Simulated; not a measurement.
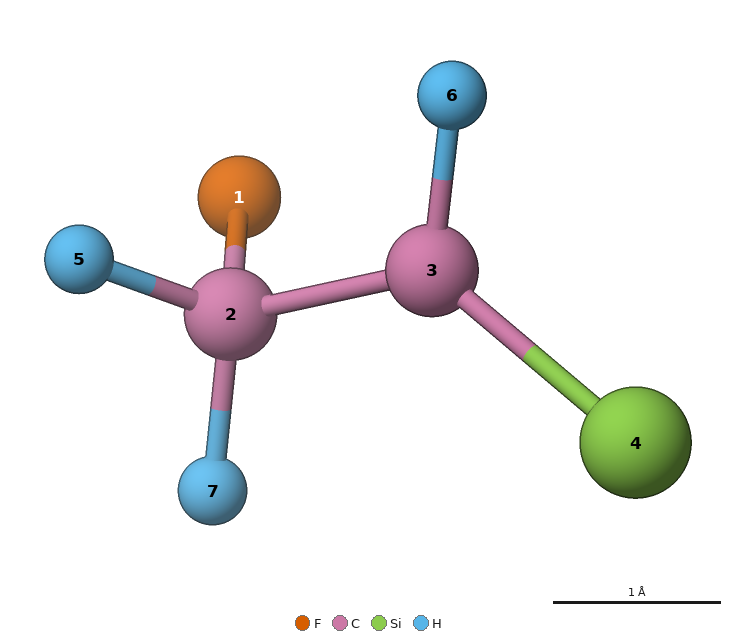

Numbered structure. The geometry was computed by an optimisation with PBE0-D4/def2-TZVP. No frequency run is at hand to confirm it as a minimum.

Give these bond angles: F1–C2–C3, F1–C2–H5, F1–C2–H7, C3–C2–H5, C3–C2–H7, H5–C2–H7, C2–C3–Si4, C2–C3–H6, Si4–C3–H6.

| angle | degrees |
| --- | --- |
| F1–C2–C3 | 111.0 |
| F1–C2–H5 | 106.6 |
| F1–C2–H7 | 107.1 |
| C3–C2–H5 | 111.2 |
| C3–C2–H7 | 112.3 |
| H5–C2–H7 | 108.4 |
| C2–C3–Si4 | 132.0 |
| C2–C3–H6 | 114.0 |
| Si4–C3–H6 | 114.0 |

Time and hardware: the PBE0-D4/def2-TZVP run behind this (7 atoms in its input) needed 56 s of wall time on 2 threads of AMD EPYC 7R13. The host was shared, and the program was a development build.
